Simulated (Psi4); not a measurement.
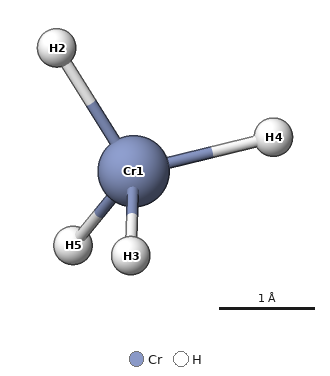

**Figure 1.** The structure (ball-and-stick view, seen at a tilt; atoms are numbered from 1 in the order of the input). Sticks mark near contacts. Bond lengths as drawn: Cr–H 1.55 Å.

**Run report: CrH4, property calculation**

The run: property calculation of CrH4, multiplicity 3. Method and program: HF/def2-SVP, UHF (Psi4 1.11).

The run did not end well. The geometry comes from this level: GFN2-xTB.

### Output
```
Psi4 1.11 release

   => Loading Basis Set <=

    Name: DEF2-SVP
    Role: ORBITAL
    Keyword: BASIS

         ---------------------------------------------------------
                                   SCF
                              UHF Reference
                        1 Threads,   1525 MiB Core
         ---------------------------------------------------------

  ==> Geometry <==

    Molecular point group: c1
    Full point group: C1

    Geometry (in Angstrom), charge = 0, multiplicity = 3:

       Center              X                  Y                   Z               Mass
    ------------   -----------------  -----------------  -----------------  -----------------
         CR          -0.000206888260     0.000173937388     0.000034031228    51.940506230000
         H            0.011803111740    -0.021246062612     1.552414031228     1.007825032230
         H            1.460323111740     0.007983937388    -0.528385968772     1.007825032230
         H           -0.734836888260     1.272313937388    -0.500555968772     1.007825032230
         H           -0.726626888260    -1.268016062612    -0.525225968772     1.007825032230

  Running in c1 symmetry.

  Rotational constants: A =      2.60862  B =      2.60119  C =      2.59558 [cm^-1]
  Rotational constants: A =  78204.38419  B =  77981.83058  C =  77813.47339 [MHz]
  Nuclear repulsion =   33.970233076583447

  Charge       = 0
  Multiplicity = 3
  Electrons    = 28
  Nalpha       = 15
  Nbeta        = 13

  ==> Algorithm <==

  SCF Algorithm Type is DIRECT.
  DIIS enabled.
  MOM enabled.
  Fractional occupation disabled.
  Guess Type is SAD.
  Energy threshold   = 1.00e-06
  Density threshold  = 1.00e-06
  Integral threshold = 1.00e-08

  ==> Primary Basis <==

  Basis Set: DEF2-SVP
    Blend: DEF2-SVP
    Number of shells: 23
    Number of basis functions: 51
    Number of Cartesian functions: 56
    Spherical Harmonics?: true
    Max angular momentum: 3

   => Loading Basis Set <=

    Name: (DEF2-SVP AUX)
    Role: JKFIT
    Keyword: DF_BASIS_SCF

  Starting with a DF guess...

  ==> Integral Setup <==

  DFHelper Memory: AOs need 0.008 GiB; user supplied 1.118 GiB.
  SCF_SUBTYPE=INCORE selected. In-core MEM_DF algorithm will be used.
  Using in-core AOs.

  ==> MemDFJK: Density-Fitted J/K Matrices <==

    J tasked:                   Yes
    K tasked:                   Yes
    wK tasked:                   No
    Memory [MiB]:              1144
    Algorithm:                 Core
    Schwarz Cutoff:           1E-08
    Mask sparsity (%):       0.0000
    Fitting Condition:        1E-10

   => Auxiliary Basis Set <=

  Basis Set: (DEF2-SVP AUX)
    Blend: DEF2-UNIVERSAL-JKFIT
    Number of shells: 82
    Number of basis functions: 336
    Number of Cartesian functions: 457
    Spherical Harmonics?: true
    Max angular momentum: 6

  Minimum eigenvalue in the overlap matrix is 1.8404556397E-02.
  Reciprocal condition number of the overlap matrix is 4.4456916088E-03.
    Using symmetric orthogonalization.

  ==> Pre-Iterations <==

  SCF Guess: Superposition of Atomic Densities via on-the-fly atomic UHF (no occupation information).

   -------------------------
    Irrep   Nso     Nmo
   -------------------------
     A         51      51
   -------------------------
    Total      51      51
   -------------------------

  ==> Iterations <==

                           Total Energy        Delta E     RMS |[F,P]|

   @DF-UHF iter SAD: -1044.11256125128148   -1.04411e+03   0.00000e+00
   @DF-UHF iter   1: -1044.95471452319453   -8.42153e-01   1.40012e-02 DIIS/ADIIS
   @DF-UHF iter   2: -1044.91104742031121    4.36671e-02   1.55267e-02 DIIS/ADIIS
   @DF-UHF iter   3: -1045.22565580045944   -3.14608e-01   1.68350e-03 DIIS/ADIIS
   @DF-UHF iter   4: -1045.23669626713809   -1.10405e-02   8.34416e-04 DIIS/ADIIS
   @DF-UHF iter   5: -1045.24176862924378   -5.07236e-03   6.60035e-04 DIIS/ADIIS/MOM
   @DF-UHF iter   6: -1045.24448735569194   -2.71873e-03   6.78411e-04 DIIS/ADIIS/MOM
   @DF-UHF iter   7: -1045.07108502887399    1.73402e-01   3.69408e-03 DIIS/ADIIS/MOM
   @DF-UHF iter   8: -1043.13057339249076    1.94051e+00   7.43289e-03 DIIS/ADIIS/MOM
   @DF-UHF iter   9: -1043.13016132818029    4.12064e-04   7.43076e-03 DIIS/ADIIS/MOM
[... 81 lines of further cycles ...]
   @DF-UHF iter  91: -1040.46021786006008    5.53772e-02   1.26481e-02 DIIS/ADIIS/MOM
   @DF-UHF iter  92: -1040.30954566967739    1.50672e-01   1.07866e-02 DIIS/ADIIS/MOM
   @DF-UHF iter  93: -1041.58418123238062   -1.27464e+00   3.19649e-03 DIIS/ADIIS/MOM
   @DF-UHF iter  94: -1041.43030060390697    1.53881e-01   6.28736e-03 DIIS/ADIIS/MOM
   @DF-UHF iter  95: -1041.47131809225834   -4.10175e-02   6.14947e-03 DIIS/ADIIS/MOM
   @DF-UHF iter  96: -1041.47101766149694    3.00431e-04   6.13590e-03 DIIS/ADIIS/MOM
   @DF-UHF iter  97: -1041.61467659319374   -1.43659e-01   3.06101e-03 DIIS/ADIIS/MOM
   @DF-UHF iter  98: -1041.72123029012164   -1.06554e-01   3.56231e-03 DIIS/ADIIS/MOM
   @DF-UHF iter  99: -1041.65688544782347    6.43448e-02   4.58844e-03 DIIS/ADIIS/MOM
   @DF-UHF iter 100: -1019.69324279239129    2.19636e+01   1.87358e-02 DIIS/ADIIS/MOM

PsiException: Could not converge SCF iterations in 100 iterations.

  UHF NO Occupations:
  HONO-2 :   13  A 1.0003478
  HONO-1 :   14  A 1.0000000
  HONO-0 :   15  A 1.0000000
  LUNO+0 :   16  A 0.9996522
  LUNO+1 :   17  A 0.8491719
  LUNO+2 :   18  A 0.4836956
  LUNO+3 :   19  A 0.0172999

PsiException: Could not converge SCF DF preiterations in 100 iterations.

psi4.driver.p4util.exceptions.SCFConvergenceError: Could not converge SCF DF preiterations in 100 iterations.

Printing out the relevant lines from the Psithon --> Python processed input file:
    core.set_global_option("SCF_TYPE", "direct")
    core.set_global_option("INTS_TOLERANCE", 1e-08)
    core.set_global_option("MAXITER", 100)
    core.set_global_option("D_CONVERGENCE", 1e-06)
    core.set_global_option("MOM_START", 5)
--> energy_value, wavefunction = energy("scf", return_wfn=True)
    oeprop(wavefunction, "DIPOLE", "QUADRUPOLE", "MULLIKEN_CHARGES", "LOWDIN_CHARGES", title="SCF")

!-------------------------------------------------------------!
!                                                             !
!  Could not converge SCF DF preiterations in 100 iterations. !
!                                                             !
!-------------------------------------------------------------!

    Psi4 run time: 0:00:02.24
```

The run was set up as follows.

### Input (job.dat)
```
memory 1.6 GB

molecule mol {
  0 3
  Cr    -0.002300     0.001930     0.000380
  H      0.009710    -0.019490     1.552760
  H      1.458230     0.009740    -0.528040
  H     -0.736930     1.274070    -0.500210
  H     -0.728720    -1.266260    -0.524880
  symmetry c1
}

set {
  basis def2-SVP
  reference uhf
  puream true
  scf_type direct
  ints_tolerance 1e-08
  maxiter 100
  d_convergence 1e-06
  mom_start 5
}

energy_value, wavefunction = energy("scf", return_wfn=True)
oeprop(wavefunction, "DIPOLE", "QUADRUPOLE", "MULLIKEN_CHARGES", "LOWDIN_CHARGES", title="SCF")
```

Run as:
```bash
psi4 -n 1 job.dat job.out
```

### Outcome

```tsv
quantity	value
outcome	not converged
hardware	1 thread of Intel Xeon (Sapphire Rapids), 128 GiB of memory available, shared host
wall time	3.6 s
peak memory	0.21 GiB
```

### Diagnosis

The run did not converge: “Could not converge SCF DF preiterations in 100 iterations.” Its last values aren't those of a finished run. Also noted for this run: occupations held by overlap or a lasting level shift; may not be the lowest state.
